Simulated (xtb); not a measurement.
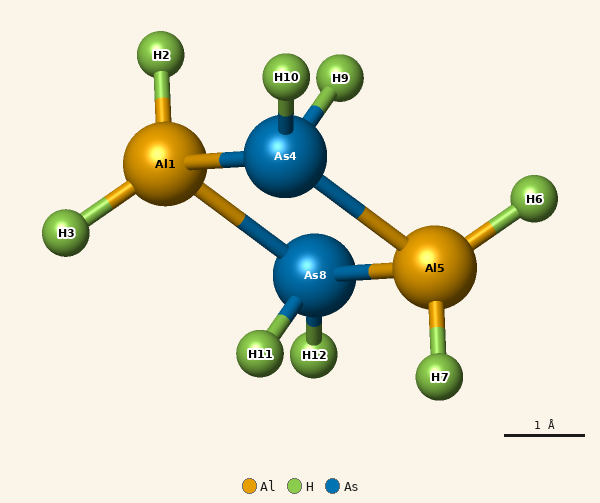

Fig. 1: The input geometry (ball-and-stick view, seen at a tilt; atoms are numbered from 1 in the order of the input). Sticks mark near contacts. Bond lengths as drawn: Al–As 2.51 Å, Al–H 1.56 Å and As–H 1.51 to 1.53 Å.

**Frequency calculation of Al$_{2}$As$_{2}$H$_{8}$ (part 1 of 2)**

The run: frequency calculation of Al$_{2}$As$_{2}$H$_{8}$. Method and program: GFN2-xTB (xtb 6.7.1).

The geometry was optimised with GFN2-xTB.

### Log
```
* xtb version 6.7.1
   ID    Z sym.   atoms
    1   13 al     1, 5
    2    1 h      2, 3, 6, 7, 9-12
    3   33 as     4, 8

           -------------------------------------------------
          |                Calculation Setup                |
           -------------------------------------------------

          program call               : xtb coord --gfn 2 --hess --chrg 0 --input detailed.inp
          coordinate file            : coord
          omp threads                :                     1

           -------------------------------------------------
          |                 G F N 2 - x T B                 |
           -------------------------------------------------

      * Hamiltonian:
        H0-scaling (s, p, d)           1.850000    2.230000    2.230000
        zeta-weighting                 0.500000
      * Dispersion:
        s8                             2.700000
        a1                             0.520000
        a2                             5.000000
        s9                             5.000000
      * Repulsion:
        kExp                           1.500000    1.000000
        rExp                           1.000000
      * Coulomb:
        alpha                          2.000000
        third order                    shell-resolved
        anisotropic                    true
        a3                             3.000000
        a5                             4.000000
        cn-shift                       1.200000
        cn-exp                         4.000000
        max-rad                        5.000000

          ...................................................
          :                      SETUP                      :
          :.................................................:
          :  # basis functions                  48          :
          :  # atomic orbitals                  44          :
          :  # shells                           20          :
          :  # electrons                        24          :
          :  max. iterations                   250          :
          :  Hamiltonian                  GFN2-xTB          :
          :  restarted?                      false          :
          :  GBSA solvation                  false          :
          :  PC potential                    false          :
          :  electronic temp.          300.0000000     K    :
          :  accuracy                    1.0000000          :
          :  -> integral cutoff          0.2500000E+02      :
          :  -> integral neglect         0.1000000E-07      :
          :  -> SCF convergence          0.1000000E-05 Eh   :
          :  -> wf. convergence          0.1000000E-03 e    :
          :  Broyden damping             0.4000000          :
          :  net charge                          0          :
          :  unpaired electrons                  0          :
          ...................................................

 iter      E             dE          RMSdq      gap      omega  full diag
   1    -10.8498258 -0.108498E+02  0.168E+01    3.58       0.0  T
   2    -10.9522066 -0.102381E+00  0.831E+00    3.24       1.0  T
   3    -10.8895687  0.626380E-01  0.102E+01    3.45       1.0  T
   4    -10.9662786 -0.767099E-01  0.629E+00    3.37       1.0  T
   5    -10.9952681 -0.289895E-01  0.162E+00    3.36       1.0  T
   6    -10.9977623 -0.249428E-02  0.737E-01    3.30       1.0  T
   7    -10.9983464 -0.584026E-03  0.264E-01    3.32       1.0  T
   8    -10.9985232 -0.176818E-03  0.790E-02    3.31       1.0  T
   9    -10.9985333 -0.100616E-04  0.310E-02    3.32       1.0  T
  10    -10.9985342 -0.933460E-06  0.111E-02    3.32       2.6  T
  11    -10.9985343 -0.158387E-06  0.302E-03    3.32       9.5  T
  12    -10.9985344 -0.117441E-07  0.838E-04    3.32      34.4  T
  13    -10.9985344 -0.418229E-09  0.380E-04    3.32      76.1  T

   *** convergence criteria satisfied after 13 iterations ***

         #    Occupation            Energy/Eh            Energy/eV
      -------------------------------------------------------------
         1        2.0000           -0.6242401             -16.9864
       ...           ...                  ...                  ...
         6        2.0000           -0.4578986             -12.4601
         7        2.0000           -0.4441080             -12.0848
         8        2.0000           -0.4415646             -12.0156
         9        2.0000           -0.4115731             -11.1995
        10        2.0000           -0.4089939             -11.1293
        11        2.0000           -0.3832832             -10.4297
        12        2.0000           -0.3658252              -9.9546 (HOMO)
        13                         -0.2439812              -6.6391 (LUMO)
        14                         -0.2217403              -6.0339
        15                         -0.2155723              -5.8660
        16                         -0.1868799              -5.0853
        17                         -0.1757995              -4.7837
       ...                                ...                  ...
        44                          1.9079855              51.9189
      -------------------------------------------------------------
                  HL-Gap            0.1218440 Eh            3.3155 eV
             Fermi-level           -0.3049032 Eh           -8.2968 eV

 SCC (total)                   0 d,  0 h,  0 min,  0.028 sec
 SCC setup                      ...        0 min,  0.000 sec (  0.718%)
 Dispersion                     ...        0 min,  0.000 sec (  0.267%)
 classical contributions        ...        0 min,  0.000 sec (  0.116%)
 integral evaluation            ...        0 min,  0.004 sec ( 12.956%)
 iterations                     ...        0 min,  0.016 sec ( 57.872%)
 molecular gradient             ...        0 min,  0.008 sec ( 27.024%)
 printout                       ...        0 min,  0.000 sec (  0.912%)

         :::::::::::::::::::::::::::::::::::::::::::::::::::::
         ::                     SUMMARY                     ::
         :::::::::::::::::::::::::::::::::::::::::::::::::::::
         :: total energy             -10.943785150691 Eh    ::
         :: gradient norm              0.000009168054 Eh/a0 ::
         :: HOMO-LUMO gap              3.315543476459 eV    ::
         ::.................................................::
         :: SCC energy               -10.998515150029 Eh    ::
         :: -> isotropic ES            0.049042026814 Eh    ::
         :: -> anisotropic ES          0.008810030871 Eh    ::
         :: -> anisotropic XC         -0.002524816313 Eh    ::
         :: -> dispersion             -0.011161645097 Eh    ::
         :: repulsion energy           0.054729999338 Eh    ::
         :: add. restraining           0.000000000000 Eh    ::
         :: total charge              -0.000000000000 e     ::
         :::::::::::::::::::::::::::::::::::::::::::::::::::::

           -------------------------------------------------
          |                Numerical Hessian                |
           -------------------------------------------------
step length          :   0.00200
SCC accuracy         :   0.30000
Hessian scale factor :   1.00000
frozen atoms in %    :   0.00000    0
RMS gradient         :   0.00001
estimated CPU  time      0.02 min

writing file <hessian>.

 projected vibrational frequencies (cm⁻¹)
eigval :       -0.00    -0.00     0.00     0.00     0.00     0.00
eigval :       78.79   112.74   187.06   236.71   237.81   262.76
eigval :      275.87   280.09   288.32   342.13   358.07   363.45
eigval :      365.72   416.10   430.98   463.28   504.47   622.81
eigval :      668.95   686.93   945.87   958.49  1704.31  1704.61
eigval :     1712.16  1726.68  1732.92  1767.67  1806.00  1828.28
           -------------------------------------------------
          |                Property Printout                |
           -------------------------------------------------

    * Orbital Energies and Occupations

         #    Occupation            Energy/Eh            Energy/eV
      -------------------------------------------------------------
         1        2.0000           -0.6242395             -16.9864
         2        2.0000           -0.6218597             -16.9217
         3        2.0000           -0.5118275             -13.9275
         4        2.0000           -0.5117945             -13.9266
         5        2.0000           -0.4684751             -12.7479
         6        2.0000           -0.4578978             -12.4600
         7        2.0000           -0.4441075             -12.0848
         8        2.0000           -0.4415644             -12.0156
         9        2.0000           -0.4115724             -11.1995
        10        2.0000           -0.4089931             -11.1293
        11        2.0000           -0.3832824             -10.4296
        12        2.0000           -0.3658244              -9.9546 (HOMO)
        13                         -0.2439804              -6.6390 (LUMO)
        14                         -0.2217396              -6.0338
        15                         -0.2155710              -5.8660
        16                         -0.1868784              -5.0852
        17                         -0.1757982              -4.7837
        18                         -0.1639505              -4.4613
        19                         -0.1632057              -4.4411
        20                         -0.1583617              -4.3092
        21                         -0.1547847              -4.2119
        22                         -0.1112781              -3.0280
        23                         -0.1082572              -2.9458
       ...                                ...                  ...
        44                          1.9079862              51.9189
      -------------------------------------------------------------
                  HL-Gap            0.1218440 Eh            3.3155 eV
             Fermi-level           -0.3049024 Eh           -8.2968 eV

     #   Z          covCN         q      C6AA      α(0)
     1  13 al       3.501     0.354    93.693    19.724
     2   1 h        0.879    -0.186     9.848     4.913
     3   1 h        0.879    -0.186     9.848     4.913
     4  33 as       3.929     0.016   213.727    26.790
     5  13 al       3.501     0.354    93.693    19.724
     6   1 h        0.879    -0.186     9.848     4.913
     7   1 h        0.879    -0.186     9.848     4.913
     8  33 as       3.929     0.016   213.727    26.790
     9   1 h        0.969    -0.013     3.284     2.832
    10   1 h        0.971     0.015     2.795     2.613
    11   1 h        0.969    -0.013     3.284     2.832
    12   1 h        0.971     0.015     2.795     2.613

 Mol. C6AA /au·bohr⁶  :       4587.468220
 Mol. C8AA /au·bohr⁸  :     261838.577792
 Mol. α(0) /au        :        123.568635

Wiberg/Mayer (AO) data.
largest (>0.10) Wiberg bond orders for each atom

 ---------------------------------------------------------------------------
     #   Z sym  total        # sym  WBO       # sym  WBO       # sym  WBO
```

Run time: the xtb run behind this (12 atoms in its input) took 1.8 s (wall time) on one thread of Intel Xeon at 2.5 GHz (Skylake/Cascade Lake). Launch command: `xtb coord --gfn 2 --hess --chrg 0 --input detailed.inp > coord.out 2> xtb.err`. The host was shared with other jobs, which can slow a run.
